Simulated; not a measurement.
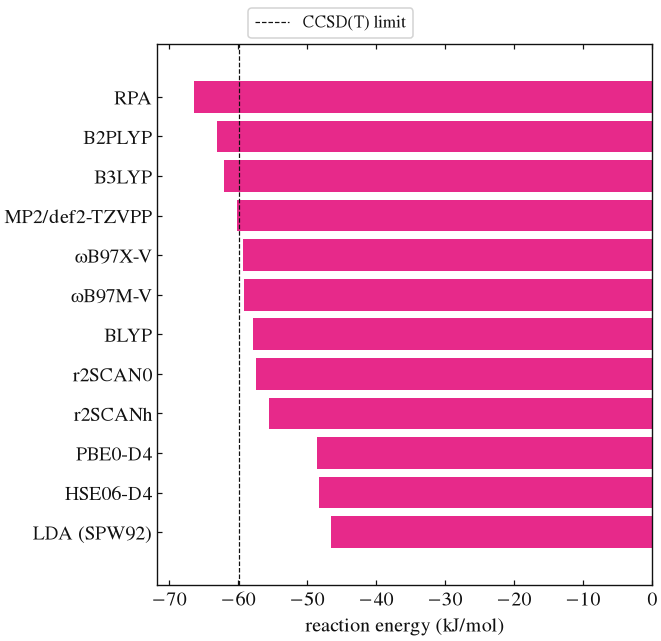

Electronic reaction energy of CH₆OSSi (CS[SiH2]O) + GeH₄O ([OH][GeH3]) → GeSiH₆O₂ (O[SiH2][O][GeH3]) + CH₄S (CS) (SMILES in brackets) at several levels (functionals in def2-TZVPP unless a basis is named), isolated molecules at PBE0-D4 triple-zeta geometries, minima by their frequencies, no zero-point or thermal terms. The line is frozen-core CCSD(T) at the basis limit (MP2 extrapolated from triple and quadruple zeta, plus CCSD(T) less MP2 in a smaller set). RPA and B2PLYP hold a correlation term that converges slowly with the basis, so part of the distance to the limit is basis error. No dispersion term is added to B2PLYP, B3LYP, BLYP, r2SCAN0 and r2SCANh. The distance of MP2/def2-TZVPP to the limit includes basis error.

> Which level comes closest to the line (CCSD(T) limit), and which misses most?

Closest MP2/def2-TZVPP (−60.2 kJ/mol), against −59.9 kJ/mol; farthest LDA (SPW92) (−46.6 kJ/mol).

> What range do the values span, the line included?

From −66.4 kJ/mol (RPA) to −46.6 kJ/mol (LDA (SPW92)).

Known limits of this run: no scalar relativity up to krypton; outer-core shells are correlated without core-valence functions, which makes the correlated values less sure; one conformer of each flexible molecule.
